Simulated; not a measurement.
# Pair distribution of 61Al₂O₃–39P₂O₅ (mol %) glass

A 61Al₂O₃–39P₂O₅ (mol %) glass at 2.84 g/cm³. 104 atoms were held at 4000 K as a melt, then quenched to 300 K at 50 K/ps, with the pair potential of Pedone and co-workers (2006). After that cell and atoms were relaxed with r²SCAN, which took the density from 2.78 to 2.84 g/cm³. g(r) compares the number of pairs at each distance with that of a uniform spread of atoms, here smoothed by 0.09 Å.

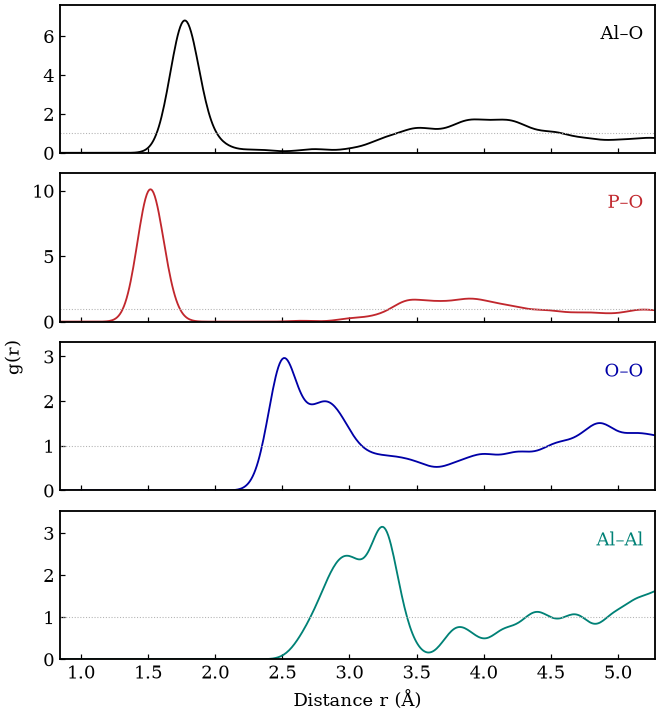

g(r) of Al–O peaks at 1.8 Å. Counted to 2.2 Å, an Al atom has 4.3 O neighbours on average, and 0.1 Å more makes that 4.4. The P–O bonds average 1.53 Å, with a spread of 0.04 Å, and no P–O pair lies between 1.64 and 2.65 Å, so neighbours can be counted without a choice of cutoff: every P atom has four. The curves end at 5.3 Å, half the width of the periodic box.

Unless a measurement is named, the values are calculated.

The run (cell relaxation, r2SCAN, Al11P7O34, 104 atoms, k-mesh 1×1×1, cutoff 500 eV) took 2.2 min on 4 threads of AMD EPYC 9R45 (Zen 5), shared host.
